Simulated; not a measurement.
```yaml
crystal:
  periodic: [false, false, false]
  atoms:
    - {symbol: H, position_ang: [0.464956, -0.141293, -2.518941]}
    - {symbol: H, position_ang: [-0.040926, 0.407439, -2.513686]}
    - {symbol: Ge, position_ang: [-0.099466, -0.062525, 1.182950]}
    - {symbol: H, position_ang: [0.073026, -1.474460, 0.607951]}
    - {symbol: H, position_ang: [-0.262182, -0.147249, 2.706719]}
    - {symbol: H, position_ang: [-1.346400, 0.589640, 0.571390]}
    - {symbol: H, position_ang: [1.136576, 0.781739, 0.846724]}
basis:
  gaussian: {orbitals: "def2-TZVPPD.json"}
correlation: {method: ccsd_t, frozen_orbitals: {Ge: 14, H: 0}}
```

Geometry: a pair of rigid molecules at a changed separation.

Describe the molecule in this file.

Formula GeH₆. SMILES: `[GeH4].[H][H]`. Judged by distances it falls into 2 fragments: H2, GeH4. Coordination: 1 Ge tetrahedral.

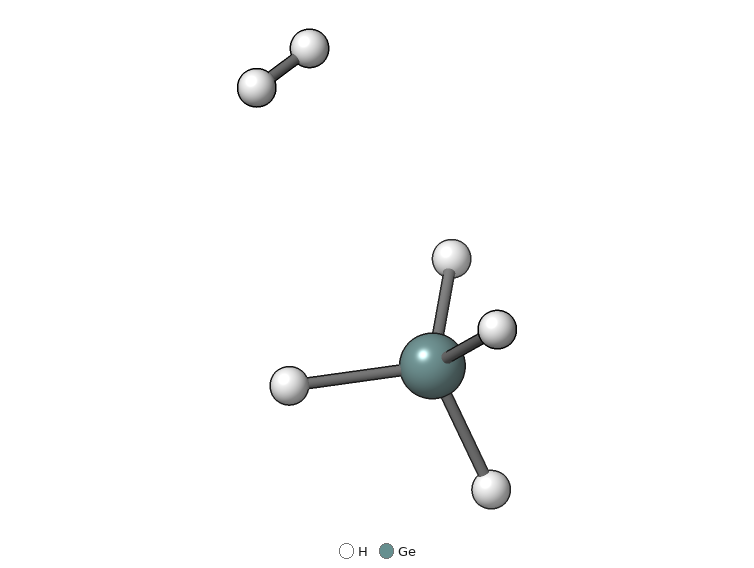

(Drawn from a calculation with the program.)

Cost: the run behind this (7 atoms in its input) needed 8 s of wall time on 2 threads (processor not recorded). The program was a development build.
